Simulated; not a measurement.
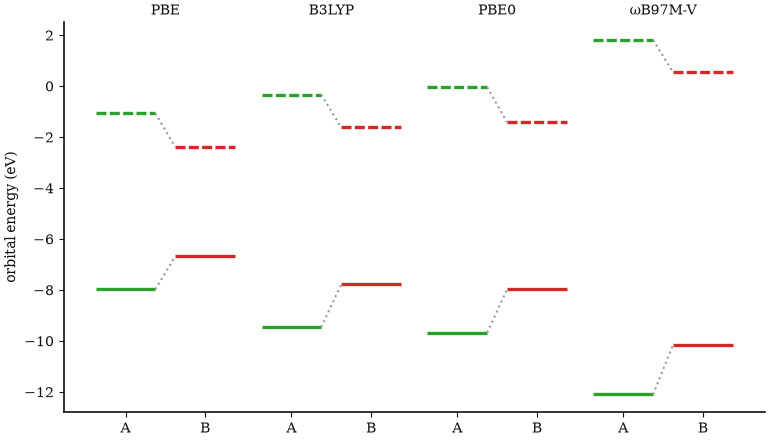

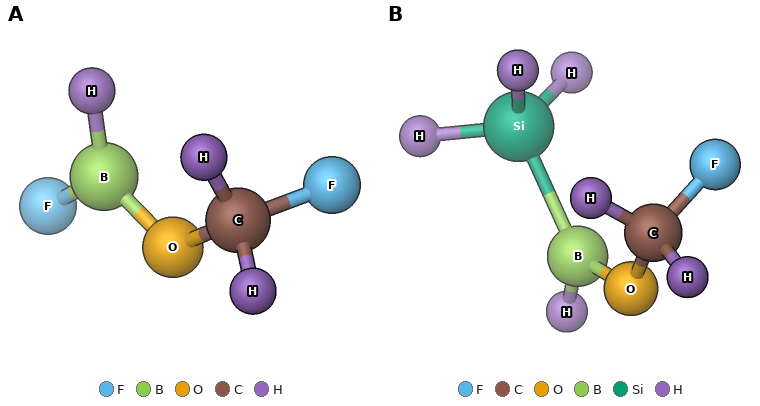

One change: A, CH₃BF₂O (SMILES FBOCF), becomes B, CH₆BFOSi (SMILES FCOB[SiH3]). F on B is replaced by SiH₃. HOMO (solid) and LUMO (dashed) computed in def2-TZVPP at PBE0-D4/def2-TZVP geometries, both minima by their frequencies, gas phase. Empty levels above zero depend strongly on the basis.

> What does the change do to HOMO and LUMO?

PBE: the HOMO rises by 1.30 eV, the LUMO falls by 1.32 eV, and the separation goes from 6.91 to 4.29 eV. B3LYP: the HOMO rises by 1.68 eV, the LUMO falls by 1.28 eV, and the separation goes from 9.12 to 6.16 eV. PBE0: the HOMO rises by 1.71 eV, the LUMO falls by 1.38 eV, and the separation goes from 9.63 to 6.54 eV. ωB97M-V: the HOMO rises by 1.95 eV, the LUMO falls by 1.27 eV, and the separation goes from 13.91 to 10.69 eV.

> Do the functionals agree on the effect?

They agree on the direction for both levels; the HOMO shift lies between 1.30 and 1.95 eV and the LUMO shift between −1.38 and −1.27 eV, while the separations themselves differ by up to 7.0 eV between functionals.

Known limits of this run: one conformer of each flexible molecule.
